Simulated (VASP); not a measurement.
# A VASP study of LiH (r2SCAN + rVV10): structure first, properties next, part 3 of 5

Aim: relax LiH, then compute properties on the relaxed cell. The start is a cell from a database of measured crystal structures.

VASP 6.6.1; r2SCAN with rVV10; plane waves and PAW (Li_sv, H).

So far, gap on the k-mesh (eV): step 2 (relaxing cell and atoms (r2SCAN + rVV10)) 3.84; step 3 (k-mesh 10×10×10) 3.53.

The database entry behind the starting cell differs from later determinations by our own check (the deuteride, about 0.2 % short), so it need not match the best structure at ambient conditions.

## Step 6: Density of states (r2SCAN + rVV10)

Here the states are counted by energy and projected on the atoms. The mesh is finer than in the run before.

File INCAR:

```
SYSTEM = LiH
PREC = Accurate
ENCUT = 650
EDIFF = 1E-06
NELM = 100
ISMEAR = -5
SIGMA = 0.05
LREAL = .FALSE.
ALGO = Normal
METAGGA = R2SCAN
LUSE_VDW = .TRUE.
IVDW_NL = 2
BPARAM = 11.95
CPARAM = 0.0093
LASPH = .TRUE.
NBANDS = 14
LORBIT = 11
LWAVE = .FALSE.
LCHARG = .FALSE.
KPAR = 2
NEDOS = 2001
```

File POSCAR:

```
LiH
1.0
    0.0000000000      1.9903819246      1.9903819246
    1.9903819246      0.0000000000      1.9903819246
    1.9903819246      1.9903819246      0.0000000000
Li H
1 1
Direct
    0.0000000000      0.0000000000      0.0000000000
    0.5000000000      0.5000000000      0.5000000000
```

File KPOINTS:

```
Automatic mesh
0
Gamma
14 14 14
0 0 0
```

PAW data sets: Li_sv and H (PBE family, release 64).

On the command line:

```console
$ mpirun -np 2 vasp_std
```

Log:

```text
[... set-up lines as in an earlier step ...]
 entering main loop
       N       E                     dE             d eps       ncg     rms          rms(c)
Total rVV10 correction in eV:      0.0925842     4.0000000
Total rVV10 correction in eV:      0.0925842     4.0000000
DAV:   1     0.214025954298E+01    0.21403E+01   -0.15251E+03  2912   0.302E+02
DAV:   2    -0.709762567159E+01   -0.92379E+01   -0.91201E+01  3968   0.668E+01
DAV:   3    -0.730873422557E+01   -0.21111E+00   -0.21088E+00  3642   0.798E+00
DAV:   4    -0.730989966532E+01   -0.11654E-02   -0.11654E-02  3482   0.566E-01
DAV:   5    -0.730990529226E+01   -0.56269E-05   -0.56269E-05  3642   0.355E-02    0.273E+00
Total rVV10 correction in eV:      0.0975061     3.9999997
Total rVV10 correction in eV:      0.0975061     3.9999997
DAV:   6    -0.677621080392E+01    0.53369E+00   -0.13257E-01  2942   0.180E+00    0.161E+00
Total rVV10 correction in eV:      0.1065851     3.9999997
Total rVV10 correction in eV:      0.1065851     3.9999997
DAV:   7    -0.671276925923E+01    0.63442E-01   -0.15851E-01  3110   0.138E+00    0.283E-01
Total rVV10 correction in eV:      0.1054741     3.9999997
Total rVV10 correction in eV:      0.1054741     3.9999997
DAV:   8    -0.671319353855E+01   -0.42428E-03   -0.64014E-03  3914   0.366E-01    0.122E-01
Total rVV10 correction in eV:      0.1062056     3.9999997
Total rVV10 correction in eV:      0.1062056     3.9999997
DAV:   9    -0.671362448125E+01   -0.43094E-03   -0.86185E-04  3328   0.168E-01    0.234E-02
Total rVV10 correction in eV:      0.1060626     3.9999997
Total rVV10 correction in eV:      0.1060626     3.9999997
DAV:  10    -0.671361769646E+01    0.67848E-05   -0.43359E-05  3600   0.392E-02    0.400E-03
Total rVV10 correction in eV:      0.1060764     3.9999997
Total rVV10 correction in eV:      0.1060764     3.9999997
DAV:  11    -0.671361393488E+01    0.37616E-05   -0.19795E-06  3440   0.965E-03    0.458E-04
Total rVV10 correction in eV:      0.1060787     3.9999997
Total rVV10 correction in eV:      0.1060787     3.9999997
DAV:  12    -0.671361281021E+01    0.11247E-05   -0.73907E-08  2710   0.169E-03    0.372E-04
Total rVV10 correction in eV:      0.1060783     3.9999997
Total rVV10 correction in eV:      0.1060783     3.9999997
DAV:  13    -0.671361304997E+01   -0.23976E-06   -0.79137E-09  1666   0.510E-04
Total rVV10 correction in eV:      0.1060783     3.9999997
Total rVV10 correction in eV:      0.1060783     3.9999997
   1 F= -.67136130E+01 E0= -.67136130E+01  d E =0.000000E+00
```

Elapsed: 81 s, on 2 MPI ranks of AMD EPYC 7R43, shared host; peak memory 0.36 GiB.

Parts of OUTCAR (step 6):

```text
   k-points           NKPTS =    104   k-points in BZ     NKDIM =    104   number of bands    NBANDS=     14

   NELECT =       4.0000    total number of electrons

 E-fermi :  -0.0529

 k-point     1 :       0.0000    0.0000    0.0000
  band No.  band energies     occupation
      1     -45.7569      2.00000
      2      -5.6280      2.00000
      3      17.8110      0.00000
      4      19.5093      0.00000
      5      19.5093      0.00000
      6      19.5097      0.00000
      7      23.9562      0.00000
    ...

  Total        0.0090203      0.0090203      0.0090203      0.0000000     -0.0000000     -0.0000000
  in kB        0.9164166      0.9164166      0.9164166      0.0000000     -0.0000000     -0.0000000
  external PRESSURE =       0.9164166 kB  Pullay stress =       0.0000000 kB

 POSITION                                       TOTAL-FORCE (eV/Angst)
 -----------------------------------------------------------------------------------
      0.00000      0.00000      0.00000         0.000000      0.000000      0.000000
      1.99038      1.99038      1.99038         0.000000      0.000000      0.000000
 -----------------------------------------------------------------------------------
    total drift:                                0.000000     -0.000000     -0.000000

  FREE ENERGIE OF THE ION-ELECTRON SYSTEM (eV)
  ---------------------------------------------------
  free  energy   TOTEN  =        -6.7136130500 eV

  energy  without entropy=       -6.7136130500  energy(sigma->0) =       -6.71361305

[... 7 parts as in an earlier step ...]

[... 9 further parts left out ...]
```

This step gave:

| Quantity | Value |
| --- | --- |
| irreducible k-points | 104 |
| Fermi energy | -0.0529 eV |
| pressure | 0.09164 GPa |
| valence top at k | 0.5, 0.5, 0 |
| least direct gap at k | 0.5, 0.5, 0 |

The density of states has structure finer than the step of the table below, so its rows give means over 2 eV, whole bins alone (the curve runs from -11.9 to 11.4 eV). Peaks (eV: height): total -2.7: 0.623, 5.9: 1.31; H s -2.7: 0.165; Li s -4.0: 0.0115, 5.9: 0.0679; Li p -2.7: 0.008, 5.9: 0.0375, 8.7: 0.0185; H p 5.9: 0.031.

States under -11.9 eV and over 11.4 eV are left out. The density of states by energy, zero at the valence-band top; means over each step; values in states/eV/cell:

| energy (eV) | total | H s | Li s | Li p | H p |
| --- | --- | --- | --- | --- | --- |
| -8 | 0 | 0 | 0 | 0 | 0 |
| -6 | 0.0260 | 0.00553 | 0.00163 | 3.7e-5 | 0 |
| -4 | 0.283 | 0.0666 | 0.0107 | 0.00210 | 2.2e-4 |
| -2 | 0.520 | 0.148 | 0.00537 | 0.00630 | 5.3e-4 |
| 0 | 0.170 | 0.0592 | 9.9e-4 | 0.00132 | 1.0e-4 |
| 2 | 0 | 0 | 0 | 0 | 0 |
| 4 | 0.0772 | 0.00196 | 1.1e-4 | 0.00363 | 0.00161 |
| 6 | 0.498 | 0.0130 | 0.0202 | 0.0162 | 0.0116 |
| 8 | 0.449 | 0.0241 | 0.0160 | 0.0160 | 0.0109 |
| 10 | 0.411 | 0.0299 | 0.0112 | 0.0178 | 0.0104 |

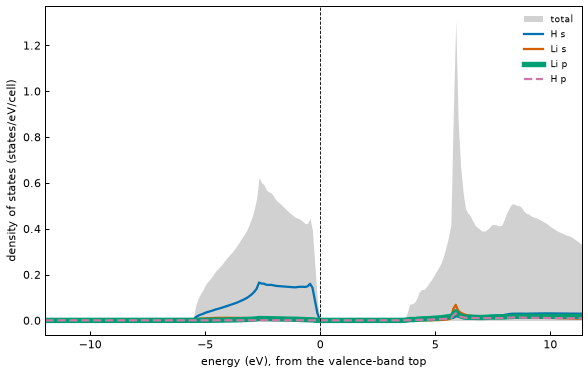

Density of states, plotted against energy.

The gap on this mesh is 3.53 eV. In the top eV of the valence band the largest shares in the PAW spheres are H s 35 %. The rest lies in smaller channels or between the spheres.

## Step 7: Volume scan with r2SCAN + rVV10

An equation of state needs energies on both sides of the minimum, all on one mesh and cutoff.

Changes to INCAR since step 6:

```diff
@@ -5,3 +5,3 @@
 NELM = 100
-ISMEAR = -5
+ISMEAR = 0
 SIGMA = 0.05
@@ -15,3 +15,3 @@
 LASPH = .TRUE.
-NBANDS = 14
+NBANDS = 8
 LORBIT = 11
@@ -20,2 +20,2 @@
 KPAR = 2
-NEDOS = 2001
+ISIF = 2
```

File POSCAR:

```
LiH
1.0
    0.0000000000      1.9497504844      1.9497504844
    1.9497504844      0.0000000000      1.9497504844
    1.9497504844      1.9497504844      0.0000000000
Li H
1 1
Direct
    0.0000000000      0.0000000000      0.0000000000
    0.5000000000      0.5000000000      0.5000000000
```

File KPOINTS:

```
Automatic mesh
0
Gamma
10 10 10
0 0 0
```

On the command line:

```console
$ mpirun -np 2 vasp_std
```

Log:

```text
[... set-up lines as in an earlier step ...]
 entering main loop
       N       E                     dE             d eps       ncg     rms          rms(c)
Total rVV10 correction in eV:      0.0914337     4.0000000
Total rVV10 correction in eV:      0.0914337     4.0000000
DAV:   1    -0.208733426906E+01   -0.20873E+01   -0.18312E+03   760   0.566E+02
DAV:   2    -0.722287753285E+01   -0.51355E+01   -0.50235E+01  1024   0.561E+01
DAV:   3    -0.731273023039E+01   -0.89853E-01   -0.89853E-01   880   0.711E+00
DAV:   4    -0.731336289038E+01   -0.63266E-03   -0.63266E-03  1128   0.530E-01
DAV:   5    -0.731337076815E+01   -0.78778E-05   -0.78778E-05  1032   0.258E-02    0.277E+00
Total rVV10 correction in eV:      0.0962382     4.0000002
Total rVV10 correction in eV:      0.0962382     4.0000002
DAV:   6    -0.677000294399E+01    0.54337E+00   -0.16522E-01  1040   0.323E+00    0.164E+00
Total rVV10 correction in eV:      0.1052643     4.0000002
Total rVV10 correction in eV:      0.1052643     4.0000002
DAV:   7    -0.670223088380E+01    0.67772E-01   -0.20288E-01   752   0.237E+00    0.287E-01
Total rVV10 correction in eV:      0.1041378     4.0000002
Total rVV10 correction in eV:      0.1041378     4.0000002
DAV:   8    -0.670249259643E+01   -0.26171E-03   -0.64253E-03   888   0.648E-01    0.117E-01
Total rVV10 correction in eV:      0.1048208     4.0000002
Total rVV10 correction in eV:      0.1048208     4.0000002
DAV:   9    -0.670294366329E+01   -0.45107E-03   -0.10334E-03  1080   0.269E-01    0.238E-02
Total rVV10 correction in eV:      0.1046717     4.0000002
Total rVV10 correction in eV:      0.1046717     4.0000002
DAV:  10    -0.670291349761E+01    0.30166E-04   -0.54797E-05   992   0.607E-02    0.471E-03
Total rVV10 correction in eV:      0.1046868     4.0000002
Total rVV10 correction in eV:      0.1046868     4.0000002
DAV:  11    -0.670289505660E+01    0.18441E-04   -0.45966E-06   824   0.228E-02    0.155E-03
Total rVV10 correction in eV:      0.1046815     4.0000002
Total rVV10 correction in eV:      0.1046815     4.0000002
DAV:  12    -0.670288897607E+01    0.60805E-05   -0.40647E-07  1040   0.620E-03    0.227E-04
Total rVV10 correction in eV:      0.1046804     4.0000002
Total rVV10 correction in eV:      0.1046804     4.0000002
DAV:  13    -0.670288755024E+01    0.14258E-05   -0.31530E-08   496   0.180E-03    0.807E-05
Total rVV10 correction in eV:      0.1046800     4.0000002
Total rVV10 correction in eV:      0.1046800     4.0000002
DAV:  14    -0.670288701078E+01    0.53945E-06   -0.80876E-09   520   0.762E-04
Total rVV10 correction in eV:      0.1046800     4.0000002
Total rVV10 correction in eV:      0.1046800     4.0000002
   1 F= -.67028870E+01 E0= -.67028870E+01  d E =-.442160E-27
```

Run time: 41 s. Hardware: 2 MPI ranks; peak memory 0.34 GiB.

From OUTCAR (step 7):

```text
   ENCUT  =  650.0 eV  47.77 Ry    6.91 a.u.   5.73  5.73  5.73*2*pi/ulx,y,z

   NELECT =       4.0000    total number of electrons

 E-fermi :   0.5779

 k-point     1 :       0.0000    0.0000    0.0000
  band No.  band energies     occupation
      1     -45.3975      2.00000
      2      -5.5752      2.00000
      3      18.9685      0.00000
      4      20.4964      0.00000
      5      20.4964      0.00000
      6      20.4967      0.00000
      7      25.0503      0.00000
    ...

  Total        0.2636896      0.2636896      0.2636896      0.0000000      0.0000000     -0.0000000
  in kB       28.4994515     28.4994515     28.4994515      0.0000000      0.0000000     -0.0000000
  external PRESSURE =      28.4994515 kB  Pullay stress =       0.0000000 kB

 POSITION                                       TOTAL-FORCE (eV/Angst)
 -----------------------------------------------------------------------------------
      0.00000      0.00000      0.00000        -0.000000     -0.000000     -0.000000
      1.94975      1.94975      1.94975         0.000000      0.000000      0.000000
 -----------------------------------------------------------------------------------
    total drift:                                0.000000     -0.000000     -0.000000

  FREE ENERGIE OF THE ION-ELECTRON SYSTEM (eV)
  ---------------------------------------------------
  free  energy   TOTEN  =        -6.7028870108 eV

  energy  without entropy=       -6.7028870108  energy(sigma->0) =       -6.70288701

[... 5 parts as in an earlier step ...]

[... 11 further parts left out ...]
```

The scan keeps the cell's shape and the fractional positions fixed.

This step gave:

```
SCF cycles                     : 14
bands                          : 8
irreducible k-points           : 47
free energy (TOTEN)            : -6.703 eV
Fermi energy                   : 0.5779 eV
pressure                       : 2.850 GPa
gap on the k-mesh              : 3.489 eV
least direct gap on the k-mesh : 3.489 eV
```

The pressure here is 2.85 GPa.

## Step 8: Volume scan with r2SCAN + rVV10 (run 2)

INCAR is that of step 7.

File POSCAR:

```
LiH
1.0
    0.0000000000      1.9634815740      1.9634815740
    1.9634815740      0.0000000000      1.9634815740
    1.9634815740      1.9634815740      0.0000000000
Li H
1 1
Direct
    0.0000000000      0.0000000000      0.0000000000
    0.5000000000      0.5000000000      0.5000000000
```

KPOINTS is that of step 7.

On the command line:

```console
$ mpirun -np 2 vasp_std
```

Log:

```text
[... set-up lines as in an earlier step ...]
 entering main loop
       N       E                     dE             d eps       ncg     rms          rms(c)
Total rVV10 correction in eV:      0.0918254     4.0000000
Total rVV10 correction in eV:      0.0918254     4.0000000
DAV:   1    -0.320184032263E+01   -0.32018E+01   -0.18639E+03   752   0.573E+02
DAV:   2    -0.726422457330E+01   -0.40624E+01   -0.40624E+01  1088   0.528E+01
DAV:   3    -0.731315070054E+01   -0.48926E-01   -0.48926E-01   832   0.592E+00
DAV:   4    -0.731378792583E+01   -0.63723E-03   -0.63723E-03  1176   0.445E-01
DAV:   5    -0.731379127591E+01   -0.33501E-05   -0.33501E-05   976   0.143E-02    0.276E+00
Total rVV10 correction in eV:      0.0966694     4.0000000
Total rVV10 correction in eV:      0.0966694     4.0000000
DAV:   6    -0.677423445978E+01    0.53956E+00   -0.16835E-01  1016   0.321E+00    0.163E+00
Total rVV10 correction in eV:      0.1057295     4.0000000
Total rVV10 correction in eV:      0.1057295     4.0000000
DAV:   7    -0.670773079705E+01    0.66504E-01   -0.20600E-01   760   0.236E+00    0.288E-01
Total rVV10 correction in eV:      0.1045834     4.0000000
Total rVV10 correction in eV:      0.1045834     4.0000000
DAV:   8    -0.670803778215E+01   -0.30699E-03   -0.67466E-03   880   0.659E-01    0.117E-01
Total rVV10 correction in eV:      0.1052942     4.0000000
Total rVV10 correction in eV:      0.1052942     4.0000000
DAV:   9    -0.670847933013E+01   -0.44155E-03   -0.10830E-03  1080   0.273E-01    0.244E-02
Total rVV10 correction in eV:      0.1051347     4.0000000
Total rVV10 correction in eV:      0.1051347     4.0000000
DAV:  10    -0.670845322737E+01    0.26103E-04   -0.62425E-05   952   0.644E-02    0.414E-03
Total rVV10 correction in eV:      0.1051512     4.0000000
Total rVV10 correction in eV:      0.1051512     4.0000000
DAV:  11    -0.670844325353E+01    0.99738E-05   -0.28213E-06   904   0.189E-02    0.128E-03
Total rVV10 correction in eV:      0.1051476     4.0000000
Total rVV10 correction in eV:      0.1051476     4.0000000
DAV:  12    -0.670843947923E+01    0.37743E-05   -0.23252E-07   960   0.458E-03    0.249E-04
Total rVV10 correction in eV:      0.1051464     4.0000000
Total rVV10 correction in eV:      0.1051464     4.0000000
DAV:  13    -0.670843910242E+01    0.37681E-06   -0.73353E-09   472   0.101E-03
Total rVV10 correction in eV:      0.1051464     4.0000000
Total rVV10 correction in eV:      0.1051464     4.0000000
   1 F= -.67084391E+01 E0= -.67084391E+01  d E =-.192687E-30
```

Wall time 40 s (2 MPI ranks); peak memory 0.35 GiB.

From OUTCAR (step 8):

```text
   ENCUT  =  650.0 eV  47.77 Ry    6.91 a.u.   5.77  5.77  5.77*2*pi/ulx,y,z

   NELECT =       4.0000    total number of electrons

 E-fermi :   0.4993

 k-point     1 :       0.0000    0.0000    0.0000
  band No.  band energies     occupation
      1     -45.5175      2.00000
      2      -5.5966      2.00000
      3      18.5657      0.00000
      4      20.1546      0.00000
      5      20.1546      0.00000
      6      20.1553      0.00000
      7      24.6701      0.00000
    ...

  Total        0.1911236      0.1911236      0.1911236     -0.0000000     -0.0000000      0.0000000
  in kB       20.2262007     20.2262007     20.2262007     -0.0000000     -0.0000000      0.0000000
  external PRESSURE =      20.2262007 kB  Pullay stress =       0.0000000 kB

 POSITION                                       TOTAL-FORCE (eV/Angst)
 -----------------------------------------------------------------------------------
      0.00000      0.00000      0.00000         0.000000     -0.000000     -0.000000
      1.96348      1.96348      1.96348        -0.000000      0.000000      0.000000
 -----------------------------------------------------------------------------------
    total drift:                                0.000000     -0.000000     -0.000000

  FREE ENERGIE OF THE ION-ELECTRON SYSTEM (eV)
  ---------------------------------------------------
  free  energy   TOTEN  =        -6.7084391024 eV

  energy  without entropy=       -6.7084391024  energy(sigma->0) =       -6.70843910

[... 5 parts as in an earlier step ...]

[... 11 further parts left out ...]
```

This step gave:

```
SCF cycles                     : 13
free energy (TOTEN)            : -6.708 eV
Fermi energy                   : 0.4993 eV
pressure                       : 2.023 GPa
gap on the k-mesh              : 3.502 eV
least direct gap on the k-mesh : 3.502 eV
```

The pressure falls from 2.85 to 2.02 GPa.

The run ends at a pressure of 2.02 GPa.

## Step 9: Volume scan with r2SCAN + rVV10 (run 3)

INCAR is that of step 8.

File POSCAR:

```
LiH
1.0
    0.0000000000      1.9770232541      1.9770232541
    1.9770232541      0.0000000000      1.9770232541
    1.9770232541      1.9770232541      0.0000000000
Li H
1 1
Direct
    0.0000000000      0.0000000000      0.0000000000
    0.5000000000      0.5000000000      0.5000000000
```

KPOINTS is that of step 8.

On the command line:

```console
$ mpirun -np 2 vasp_std
```

Log:

```text
[... set-up lines as in an earlier step ...]
 entering main loop
       N       E                     dE             d eps       ncg     rms          rms(c)
Total rVV10 correction in eV:      0.0922088     4.0000000
Total rVV10 correction in eV:      0.0922088     4.0000000
DAV:   1    -0.297437118965E+01   -0.29744E+01   -0.16618E+03   760   0.538E+02
DAV:   2    -0.726391191439E+01   -0.42895E+01   -0.42895E+01  1072   0.540E+01
DAV:   3    -0.731206548459E+01   -0.48154E-01   -0.48154E-01   864   0.590E+00
DAV:   4    -0.731261188961E+01   -0.54641E-03   -0.54641E-03  1224   0.484E-01
DAV:   5    -0.731261321858E+01   -0.13290E-05   -0.13290E-05   904   0.167E-02    0.274E+00
Total rVV10 correction in eV:      0.0970921     3.9999999
Total rVV10 correction in eV:      0.0970921     3.9999999
DAV:   6    -0.677592188032E+01    0.53669E+00   -0.17003E-01  1064   0.318E+00    0.162E+00
Total rVV10 correction in eV:      0.1061545     3.9999999
Total rVV10 correction in eV:      0.1061545     3.9999999
DAV:   7    -0.671136066946E+01    0.64561E-01   -0.20409E-01   752   0.234E+00    0.284E-01
[...]
Total rVV10 correction in eV:      0.1050275     3.9999999
DAV:   8    -0.671167614327E+01   -0.31547E-03   -0.65794E-03   864   0.643E-01    0.116E-01
Total rVV10 correction in eV:      0.1057700     3.9999999
Total rVV10 correction in eV:      0.1057700     3.9999999
DAV:   9    -0.671210132278E+01   -0.42518E-03   -0.11054E-03  1008   0.279E-01    0.242E-02
Total rVV10 correction in eV:      0.1056082     3.9999999
Total rVV10 correction in eV:      0.1056082     3.9999999
DAV:  10    -0.671207737269E+01    0.23950E-04   -0.61867E-05   888   0.636E-02    0.345E-03
Total rVV10 correction in eV:      0.1056242     3.9999999
Total rVV10 correction in eV:      0.1056242     3.9999999
DAV:  11    -0.671207246859E+01    0.49041E-05   -0.21151E-06  1048   0.162E-02    0.809E-04
Total rVV10 correction in eV:      0.1056226     3.9999999
Total rVV10 correction in eV:      0.1056226     3.9999999
DAV:  12    -0.671207050618E+01    0.19624E-05   -0.98937E-08   744   0.290E-03    0.280E-04
Total rVV10 correction in eV:      0.1056223     3.9999999
Total rVV10 correction in eV:      0.1056223     3.9999999
DAV:  13    -0.671207047570E+01    0.30478E-07   -0.59008E-09   496   0.772E-04
Total rVV10 correction in eV:      0.1056222     3.9999999
Total rVV10 correction in eV:      0.1056222     3.9999999
   1 F= -.67120705E+01 E0= -.67120705E+01  d E =-.189767E-34
```

The job ended after 41 s (2 MPI ranks; peak memory 0.33 GiB; 78 s of CPU time).

From OUTCAR (step 9):

```text
  Total        0.0934434      0.0934434      0.0934434      0.0000000      0.0000000      0.0000000
  in kB        9.6871025      9.6871025      9.6871025      0.0000000      0.0000000      0.0000000
  external PRESSURE =       9.6871025 kB  Pullay stress =       0.0000000 kB

 POSITION                                       TOTAL-FORCE (eV/Angst)
 -----------------------------------------------------------------------------------
      0.00000      0.00000      0.00000         0.000000      0.000000     -0.000000
      1.97702      1.97702      1.97702        -0.000000     -0.000000      0.000000
 -----------------------------------------------------------------------------------
    total drift:                                0.000000     -0.000000     -0.000000

  FREE ENERGIE OF THE ION-ELECTRON SYSTEM (eV)
  ---------------------------------------------------
  free  energy   TOTEN  =        -6.7120704757 eV

  energy  without entropy=       -6.7120704757  energy(sigma->0) =       -6.71207048

[... 1 part as in an earlier step ...]

[... 2 further parts left out ...]
[key lines of the parts left out:]
E-fermi :   0.4310
```

The pressure falls from 2.02 to 0.97 GPa.

The run ends at a pressure of 0.97 GPa.

[end of part 3 of 5]

[Lines on the potential files, build, host, timing and source positions are cut from VASP's logs without a mark.]

[Logs are printed without paths, hosts, clocks, repeated set-up lines and the standing remarks that a program may print on its own settings, such as how far it seeks lower states.]

[Hosts, paths, dates, database ids (printed as entryN), source tags and the programs' standing remarks are cut or masked in the printed files.]

[A measured line is paired with the nearest computed mode of its activity, which favours agreement.]

[In band tables of VASP the shares of atoms and orbitals are scaled to a sum of 1 inside the atoms' spheres.]
